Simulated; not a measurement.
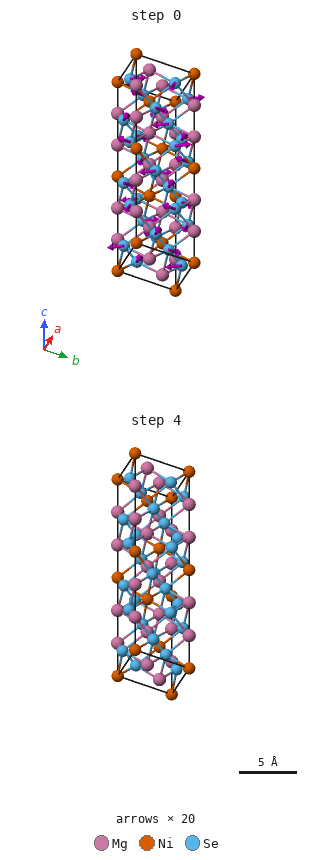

The structure of solid Mg$_{2}$NiSe$_{3}$ (a generated structure, set up in R-3c) (coarse preliminary run) before (top) and after (bottom) a relaxation, at one scale. The purple arrows give the displacements (the part carried along by the change of the cell is left out), magnified 20 times.

The picture is a ball-and-stick view of the conventional cell (3 times the calculation's cell), seen from a free direction. Lengths and directions refer to the drawn axes.

These are results of DFT PBE, scalar-relativistic, plane waves, PAW, not measurements. (plane-wave cutoff 420 eV; k-point mesh 3 × 3 × 3; occupations gaussian; smearing width 0.1 eV; collinear spin; cell and atoms relaxed; force threshold 0.04 eV/Å; at most 70 steps)

**Summarise the run.**

The largest moves relative to the cell, 0.079 Å, are those of Se atoms. Largest moves by element: Se 0.079 Å, Mg 0.004 Å. Ni stays in place. The volume changes by −9.5 %, with a = b 7.062 → 6.586 Å (−6.7 %), c 17.894 → 18.616 Å (+4.0 %). Near-neighbour distances that change, for instance: Mg–Se 2.787 → 2.655 Å, Ni–Se 2.787 → 2.657 Å, Mg–Se 2.787 → 2.755 Å. Bond angles that change, for instance: Mg–Se–Ni 64.7° → 71.4°, Ni–Se–Ni 130.0° → 134.9°, Mg–Se–Mg 130.0° → 134.9°. The space group stays R-3c (No. 167). After 3 accepted moves (4 points after the start) the energy has fallen by 0.939 eV per cell of the calculation. The largest force component goes from 0.48 to 0.0063 eV/Å. The pressure goes from −5.06 to 0.01 GPa. The SCF was repeated once at an unchanged geometry on a basis and grid sized afresh for the cell, which shifted the energy by 3.1 meV per cell of the calculation at most. The run took 2.8 min on 1 thread of Arm Neoverse V2, on a shared host, peak memory 0.77 GiB.
